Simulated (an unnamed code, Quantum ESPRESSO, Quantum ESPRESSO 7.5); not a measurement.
# Ag chain with one bond drawn out by 0.6 Å: ballistic transmission

Aim: the zero-bias transmission with pwcond for this junction: Ag chain with one bond drawn out by 0.6 Å.

Method: plane-wave DFT, PBE, GBRV ultrasoft pseudopotentials (cross-check by the unnamed code with PAW datasets), in Quantum ESPRESSO 7.5.

## 1. The starting structure

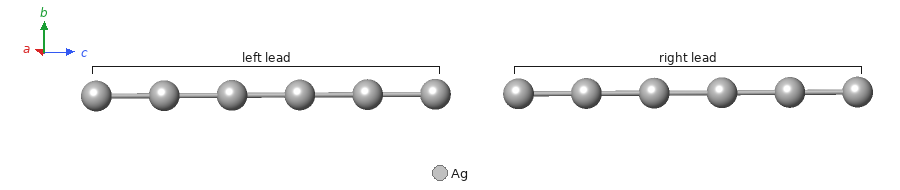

The cell as given, from the side, with the c axis across the page (silver light grey).

The cell holds 12 atoms: 12 Ag. Its edges and angles: a = 7.500 Å, b = 7.500 Å, c = 32.520 Å, α = 90.0°, β = 90.0°, γ = 90.0°. Regions: left lead, 6 atoms (6 Ag); right lead, 6 atoms (6 Ag). Vacuum lies along a and b. The structure is stacked along c, and the current runs across the ab planes.

## 2. SCF with pw.x

One periodic cell holds a stretch of lead, the junction and more lead; the atoms stay as built.

scf.in reads:

```
&control
  prefix = 'scf'
  outdir = './out'
  pseudo_dir = './pseudo'
  calculation = 'scf'
  tprnfor = .true.
/
&system
  ibrav = 0
  nat = 12
  ntyp = 1
  ecutwfc = 34
  ecutrho = 170
  occupations = 'smearing'
  smearing = 'mv'
  degauss = 0.01
/
&electrons
  conv_thr = 1e-07
  mixing_beta = 0.25
  electron_maxstep = 120
  mixing_mode = 'local-TF'
/
ATOMIC_SPECIES
  Ag  107.8682  ag_pbe_v1.4.uspp.F.UPF
CELL_PARAMETERS angstrom
  7.50000000000000 0.00000000000000 0.00000000000000
  0.00000000000000 7.50000000000000 0.00000000000000
  0.00000000000000 0.00000000000000 32.52000000000000
ATOMIC_POSITIONS crystal
  Ag  0.500000000000 0.500000000000 0.000000000000
  Ag  0.500000000000 0.500000000000 0.081795817958
  Ag  0.500000000000 0.500000000000 0.163591635916
  Ag  0.500000000000 0.500000000000 0.245387453875
  Ag  0.500000000000 0.500000000000 0.327183271833
  Ag  0.500000000000 0.500000000000 0.408979089791
  Ag  0.500000000000 0.500000000000 0.509225092251
  Ag  0.500000000000 0.500000000000 0.591020910209
  Ag  0.500000000000 0.500000000000 0.672816728167
  Ag  0.500000000000 0.500000000000 0.754612546125
  Ag  0.500000000000 0.500000000000 0.836408364084
  Ag  0.500000000000 0.500000000000 0.918204182042
K_POINTS automatic
  1 1 3 0 0 0
```

On the command line:

```bash
> OMP_NUM_THREADS=1 mpirun -n 4 pw.x -nk 1 -in scf.in > scf.out
```

What it wrote:

```text
Program PWSCF v.7.5 starts
[citation notice left out]

     Parallel version (MPI & OpenMP), running on       4 processor cores
     Number of MPI processes:                 4
     Threads/MPI process:                     1

     MPI processes distributed on     1 nodes
[...]
Current dimensions of program PWSCF are:
     Max number of different atomic species (ntypx) = 10
     Max number of k-points (npk) =  40000
     Max angular momentum in pseudopotentials (lmaxx) =  4
     Message from routine setup:
     using ibrav=0 with symmetry is DISCOURAGED, use correct ibrav instead

     R & G space division:  proc/nbgrp/npool/nimage =       4
     Subspace diagonalization in iterative solution of the eigenvalue problem:
     a serial algorithm will be used

     Parallelization info
     --------------------
     sticks:   dense  smooth     PW     G-vecs:    dense   smooth      PW
     Min         677     544    138               115523    82654   10532
     Max         678     545    139               115548    82667   10543
     Sum        2709    2177    553               462123   330637   42147

     Using Slab Decomposition

     bravais-lattice index     =            0
     lattice parameter (alat)  =      14.1729  a.u.
     unit-cell volume          =   12344.3909 (a.u.)^3
     number of atoms/cell      =           12
     number of atomic types    =            1
     number of electrons       =       228.00
     number of Kohn-Sham states=          137
     kinetic-energy cutoff     =      34.0000  Ry
     charge density cutoff     =     170.0000  Ry
     scf convergence threshold =      1.0E-07
     mixing beta               =       0.2500
     number of iterations used =            8  local-TF  mixing
     Exchange-correlation=  SLA  PW   PBX  PBC
                           (   1   4   3   4   0   0   0)

     celldm(1)=  14.172946  celldm(2)=   0.000000  celldm(3)=   0.000000
     celldm(4)=   0.000000  celldm(5)=   0.000000  celldm(6)=   0.000000

     crystal axes: (cart. coord. in units of alat)
               a(1) = (   1.000000   0.000000   0.000000 )
               a(2) = (   0.000000   1.000000   0.000000 )
               a(3) = (   0.000000   0.000000   4.336000 )

     reciprocal axes: (cart. coord. in units 2 pi/alat)
               b(1) = (  1.000000  0.000000  0.000000 )
               b(2) = (  0.000000  1.000000  0.000000 )
               b(3) = (  0.000000  0.000000  0.230627 )

     PseudoPot. # 1 for Ag read from file:
     ./pseudo/ag_pbe_v1.4.uspp.F.UPF
     Pseudo is Ultrasoft + core correction, Zval = 19.0
     Generated by new atomic code, or converted to UPF format
     Using radial grid of  887 points,  6 beta functions with:
                l(1) =   0
                l(2) =   0
                l(3) =   1
                l(4) =   1
                l(5) =   2
                l(6) =   2
     Q(r) pseudized with  6 coefficients,  rinner =    1.300   1.300   1.300
                                                       1.300   1.300

     atomic species   valence    mass     pseudopotential
     Ag               19.00   107.86820     Ag( 1.00)

      8 Sym. Ops. (no inversion) found

   Cartesian axes

     site n.     atom                  positions (alat units)
         1        Ag     tau(   1) = (   0.5000000   0.5000000   0.0000000  )
         2        Ag     tau(   2) = (   0.5000000   0.5000000   0.3546667  )
         3        Ag     tau(   3) = (   0.5000000   0.5000000   0.7093333  )
         4        Ag     tau(   4) = (   0.5000000   0.5000000   1.0640000  )
         5        Ag     tau(   5) = (   0.5000000   0.5000000   1.4186667  )
         6        Ag     tau(   6) = (   0.5000000   0.5000000   1.7733333  )
         7        Ag     tau(   7) = (   0.5000000   0.5000000   2.2080000  )
         8        Ag     tau(   8) = (   0.5000000   0.5000000   2.5626667  )
         9        Ag     tau(   9) = (   0.5000000   0.5000000   2.9173333  )
        10        Ag     tau(  10) = (   0.5000000   0.5000000   3.2720000  )
        11        Ag     tau(  11) = (   0.5000000   0.5000000   3.6266667  )
        12        Ag     tau(  12) = (   0.5000000   0.5000000   3.9813333  )

     number of k points=     2  Marzari-Vanderbilt smearing, width (Ry)=  0.0100
                       cart. coord. in units 2pi/alat
        k(    1) = (   0.0000000   0.0000000   0.0000000), wk =   0.6666667
        k(    2) = (   0.0000000   0.0000000   0.0768758), wk =   1.3333333

     Dense  grid:   462123 G-vectors     FFT dimensions: (  60,  60, 256)

     Smooth grid:   330637 G-vectors     FFT dimensions: (  54,  54, 240)

     Estimated max dynamical RAM per process >     552.24 MB

     Estimated total dynamical RAM >       2.16 GB

     Initial potential from superposition of free atoms

     starting charge     221.9994, renormalised to     228.0000

     negative rho (up, down):  2.046E-02 0.000E+00
     Starting wfcs are  156 randomized atomic wfcs

     total cpu time spent up to now is        3.3 secs

     per-process dynamical memory:   147.9 Mb

     Self-consistent Calculation

     iteration #  1     ecut=    34.00 Ry     beta= 0.25
     Davidson diagonalization with overlap
     ethr =  1.00E-02,  avg # of iterations =  3.0

     negative rho (up, down):  3.352E-01 0.000E+00

     total cpu time spent up to now is       12.5 secs

     total energy              =   -3547.45704427 Ry
     estimated scf accuracy    <      23.35842747 Ry

     iteration #  2     ecut=    34.00 Ry     beta= 0.25
[...]
negative rho (up, down):  8.403E-01 0.000E+00

[...]
total energy              =   -3545.19705512 Ry
     estimated scf accuracy    <       8.91176524 Ry

     iteration #  3     ecut=    34.00 Ry     beta= 0.25
[...]
negative rho (up, down):  8.377E-01 0.000E+00

[...]
total energy              =   -3546.33228593 Ry
     estimated scf accuracy    <       0.42851808 Ry

     iteration #  4     ecut=    34.00 Ry     beta= 0.25
[...]
negative rho (up, down):  5.415E-01 0.000E+00

[...]
total energy              =   -3546.24625859 Ry
     estimated scf accuracy    <       0.17630555 Ry

     iteration #  5     ecut=    34.00 Ry     beta= 0.25
[...]
negative rho (up, down):  3.800E-01 0.000E+00

[...]
total energy              =   -3546.25083016 Ry
     estimated scf accuracy    <       0.04139863 Ry

     iteration #  6     ecut=    34.00 Ry     beta= 0.25
[...]
negative rho (up, down):  8.382E-02 0.000E+00

[...]
total energy              =   -3546.23966357 Ry
     estimated scf accuracy    <       0.01456052 Ry

     iteration #  7     ecut=    34.00 Ry     beta= 0.25
[...]
negative rho (up, down):  5.472E-02 0.000E+00

[...]
total energy              =   -3546.23724025 Ry
     estimated scf accuracy    <       0.01907433 Ry

     iteration #  8     ecut=    34.00 Ry     beta= 0.25
[...]
negative rho (up, down):  5.075E-03 0.000E+00

[...]
total energy              =   -3546.23865549 Ry
     estimated scf accuracy    <       0.00054064 Ry

     iteration #  9     ecut=    34.00 Ry     beta= 0.25
[...]
c_bands:  1 eigenvalues not converged
[...]
negative rho (up, down):  4.192E-03 0.000E+00

[...]
total energy              =   -3546.23903713 Ry
     estimated scf accuracy    <       0.00079146 Ry

     iteration # 10     ecut=    34.00 Ry     beta= 0.25
[...]
negative rho (up, down):  5.163E-03 0.000E+00

[...]
total energy              =   -3546.23918604 Ry
     estimated scf accuracy    <       0.00004076 Ry

     iteration # 11     ecut=    34.00 Ry     beta= 0.25
[...]
negative rho (up, down):  4.280E-03 0.000E+00

[...]
total energy              =   -3546.23918125 Ry
     estimated scf accuracy    <       0.00004281 Ry

     iteration # 12     ecut=    34.00 Ry     beta= 0.25
[...]
negative rho (up, down):  3.900E-03 0.000E+00

[...]
total energy              =   -3546.23918580 Ry
     estimated scf accuracy    <       0.00000577 Ry

     iteration # 13     ecut=    34.00 Ry     beta= 0.25
[...]
negative rho (up, down):  4.641E-03 0.000E+00

[...]
total energy              =   -3546.23918585 Ry
     estimated scf accuracy    <       0.00000616 Ry

     iteration # 14     ecut=    34.00 Ry     beta= 0.25
[...]
negative rho (up, down):  4.966E-03 0.000E+00

[...]
total energy              =   -3546.23918792 Ry
     estimated scf accuracy    <       0.00000074 Ry

     iteration # 15     ecut=    34.00 Ry     beta= 0.25
[...]
negative rho (up, down):  4.847E-03 0.000E+00

[...]
total energy              =   -3546.23918818 Ry
     estimated scf accuracy    <       0.00000200 Ry

     iteration # 16     ecut=    34.00 Ry     beta= 0.25
[...]
negative rho (up, down):  4.805E-03 0.000E+00

[...]
End of self-consistent calculation

          k = 0.0000 0.0000 0.0000 ( 41379 PWs)   bands (ev):

   -93.0571 -93.0570 -93.0542 -93.0511 -93.0461 -93.0412 -93.0396 -93.0391
   -93.0383 -93.0369 -93.0082 -93.0082 -56.7423 -56.7295 -56.7097 -56.6832
   -56.6576 -56.6336 -56.6161 -56.5851 -56.5596 -56.5368 -56.5223 -56.5189
   -56.5189 -56.5187 -56.5187 -56.5185 -56.5169 -56.5169 -56.5161 -56.5161
   -56.5160 -56.5160 -56.5127 -56.5127 -56.5077 -56.5077 -56.5026 -56.5026
   -56.4995 -56.4995 -56.4979 -56.4979 -56.4707 -56.4707 -56.4707 -56.4707
    -7.2343  -7.0836  -6.9144  -6.5524  -6.3435  -6.2439  -6.2439  -6.1757
    -6.1757  -6.0927  -6.0927  -5.9306  -5.9306  -5.8302  -5.8243  -5.8243
    -5.6369  -5.5823  -5.5823  -5.4638  -5.4638  -5.4583  -5.4554  -5.4418
    -5.4390  -5.4262  -5.4234  -5.3892  -5.3868  -5.3772  -5.3748  -5.3302
    -5.3282  -5.2997  -5.2978  -5.2477  -5.2460  -5.2133  -5.2118  -5.1812
    -5.1812  -5.1782  -5.1769  -5.1612  -5.1599  -5.1491  -5.1479  -5.1365
    -5.0509  -5.0509  -4.9630  -4.8185  -4.8185  -4.7267  -4.7267  -4.6440
    -4.6248  -4.6248  -4.5387  -4.4248  -3.7411  -3.6507  -3.5979  -3.3180
    -3.2542  -2.6962  -2.6251  -1.6868  -1.5736  -0.2033  -0.1280   0.6983
     0.6983   0.8858   0.8858   0.9387   0.9387   1.1473   1.4590   1.4590
     1.5234   1.5234   1.8350   1.9677   1.9795   2.3151   2.3153   2.3814
     2.3817

          k = 0.0000 0.0000 0.0769 ( 41386 PWs)   bands (ev):

   -93.0571 -93.0570 -93.0542 -93.0511 -93.0461 -93.0412 -93.0396 -93.0392
   -93.0383 -93.0369 -93.0082 -93.0082 -56.7423 -56.7296 -56.7094 -56.6839
   -56.6558 -56.6365 -56.6136 -56.5866 -56.5585 -56.5377 -56.5211 -56.5193
   -56.5189 -56.5189 -56.5187 -56.5187 -56.5168 -56.5168 -56.5163 -56.5163
   -56.5158 -56.5158 -56.5127 -56.5127 -56.5077 -56.5077 -56.5026 -56.5026
   -56.4995 -56.4995 -56.4979 -56.4979 -56.4707 -56.4707 -56.4707 -56.4707
    -7.2292  -7.1049  -6.8706  -6.6300  -6.2421  -6.2421  -6.2415  -6.1832
    -6.1832  -6.0763  -6.0763  -5.9613  -5.9613  -5.9542  -5.7816  -5.7816
    -5.6364  -5.6364  -5.5143  -5.4577  -5.4548  -5.4444  -5.4415  -5.4204
    -5.4177  -5.4072  -5.4072  -5.4003  -5.3977  -5.3647  -5.3624  -5.3392
    -5.3371  -5.2936  -5.2918  -5.2518  -5.2501  -5.2381  -5.2349  -5.2349
    -5.2098  -5.2083  -5.1812  -5.1798  -5.1590  -5.1578  -5.1498  -5.1486
    -5.0018  -5.0018  -4.8824  -4.8561  -4.8561  -4.7030  -4.7030  -4.6946
    -4.6313  -4.6313  -4.5106  -4.4318  -3.7341  -3.6819  -3.5422  -3.4214
    -3.1181  -2.9037  -2.3733  -2.0203  -1.1881  -0.6897   0.3801   0.7184
     0.7184   0.8000   0.8000   0.8872   1.0662   1.0662   1.2653   1.2653
     1.7485   1.7485   1.8487   1.8996   2.0432   2.0432   2.0791   2.2152
     2.5785

     the Fermi energy is    -2.6552 ev

!    total energy              =   -3546.23918881 Ry
     estimated scf accuracy    <       0.00000003 Ry
     smearing contrib. (-TS)   =      -0.00025284 Ry
     internal energy E=F+TS    =   -3546.23893597 Ry

     The total energy is F=E-TS. E is the sum of the following terms:
     one-electron contribution =   -4962.47483936 Ry
     hartree contribution      =    2443.41093241 Ry
     xc contribution           =    -346.67983808 Ry
     ewald contribution        =    -680.49519094 Ry

     convergence has been achieved in  16 iterations

     negative rho (up, down):  4.805E-03 0.000E+00

     Forces acting on atoms (cartesian axes, Ry/au):

     atom    1 type  1   force =     0.00000000    0.00000000    0.00157832
     atom    2 type  1   force =     0.00000000    0.00000000   -0.00159213
     atom    3 type  1   force =     0.00000000    0.00000000    0.00206900
     atom    4 type  1   force =     0.00000000    0.00000000   -0.00249886
     atom    5 type  1   force =     0.00000000    0.00000000    0.00554995
     atom    6 type  1   force =     0.00000000    0.00000000    0.01794715
     atom    7 type  1   force =     0.00000000    0.00000000   -0.01790411
     atom    8 type  1   force =     0.00000000    0.00000000   -0.00549777
     atom    9 type  1   force =     0.00000000    0.00000000    0.00251395
     atom   10 type  1   force =     0.00000000    0.00000000   -0.00208166
     atom   11 type  1   force =     0.00000000    0.00000000    0.00153462
     atom   12 type  1   force =     0.00000000    0.00000000   -0.00161847

     Total force =     0.027108     Total SCF correction =     0.000230

[...]
=------------------------------------------------------------------------------=
   JOB DONE.
=------------------------------------------------------------------------------=
```

Run time: 2.5 min. Hardware: 4 MPI ranks of Arm Neoverse V2, shared host; peak memory 2.2 GiB.

Read from the output:

- free energy: -48249.0421 eV
- Fermi energy: -2.655 eV

The program's own clock; routines nest. Time by routine:

```
     routine  wall time (s)  calls
       PWSCF          151.1      1
   electrons          146.1      1
     c_bands          111.9     16
     cegterg          110.6     32
       h_psi          61.34    171
        fftw          49.59  27082
    vloc_psi          44.42    171
    sum_band           18.7     16
      calbec          12.14    211
     mix_rho            8.3     16
h_psi:calbec           8.23    171
  add_vuspsi           8.14    171
       s_psi           8.11    171
        newd           6.25     17
```

The run needed 16 iterations to bring the estimated error under 1e-07 Ry; the largest force on any atom, held or free, is 0.46 eV/Å.

(Continued in part 2 of 4.)

[Logs are printed without paths, hosts, clocks, repeated set-up lines and the standing remarks that a program may print on its own settings, such as how far it seeks lower states.]

[Hosts, paths, dates, database ids (printed as entryN), source tags and the programs' standing remarks are cut or masked in the printed files.]

[Maps of the electrostatic potential energy from the unnamed code leave out the sawtooth potential of an applied field or a dipole correction, so their vacuum need not be flat; planar profiles and work functions include it.]
